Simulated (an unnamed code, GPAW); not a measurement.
# Polarising TiGe2N4 monolayer with a field along the normal

The dipole of the cell at several fields, atoms fixed. What does the strongest field give, and what length does the slope stand for?

**Method.** GPAW 26.7.0, plane waves (500 eV), PAW setups, PBE, 12×12 mesh, a dipole layer in the vacuum; geometry relaxed without an applied field with the unnamed code. The cell's area is 8.08 Å², and e/ε0 = 180.95 V Å.

What came out, but for one run:

```tsv
field (V/Å)	dipole (e Å)
−0.2	−0.0746
−0.1	−0.0373
−0.05	−0.0187
0.05	0.0187
0.1	0.0373
0.2	0.0746
0.3	?
```

Q: What is the dipole at 0.3 V/Å?

**Working.** A line through the 6 points has the slope α = 0.373 e Å per V/Å and the intercept p₀ = 0.0000 e Å (r.m.s. residual 2.8e−05). At 0.3 V/Å it gives p = 0.0000 + 0.373 × 0.3 = 0.1119 e Å; the run gives 0.1120 e Å, so the response stays linear to 0.0 % of the induced part. Dividing by ε0 and the area: α/(ε0 A) = 0.373 × 180.95 / 8.08 = 8.35 Å, against 7.31 Å between the outer nuclei. For a gapped layer this length is t(1 − 1/ε), so it fixes ε only once a thickness t is chosen.

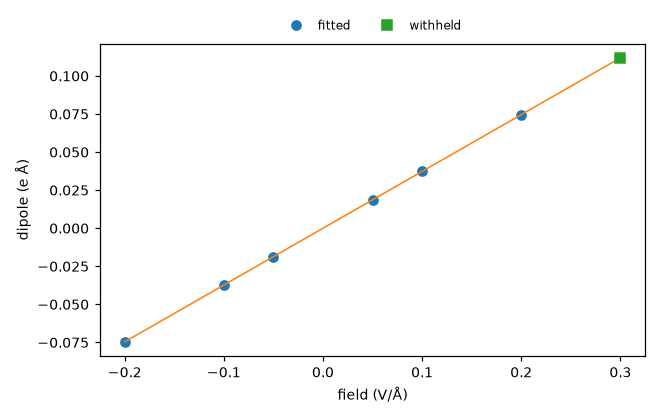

The line and the withheld run.

**Limits.** This is the electronic response alone; ions that move would add to it in polar layers. No run was spin-polarised, so magnetic states weren't tested.

Wall times in the study that this comes from, which may hold more runs than are used here (PBE, TiGe2N4, 7 atoms), on shared hosts:

| program | run | k-mesh | cutoff | hardware | runs | wall time |
| --- | --- | --- | --- | --- | --- | --- |
| unnamed code | cell relaxation | 12×12×1 | 420 eV | 4 threads of Intel Xeon Platinum 8259CL at 2.50GHz (Skylake/Cascade Lake) | 1 | 40 s |

[Logs are printed without paths, hosts, clocks, repeated set-up lines and the standing remarks that a program may print on its own settings, such as how far it seeks lower states.]
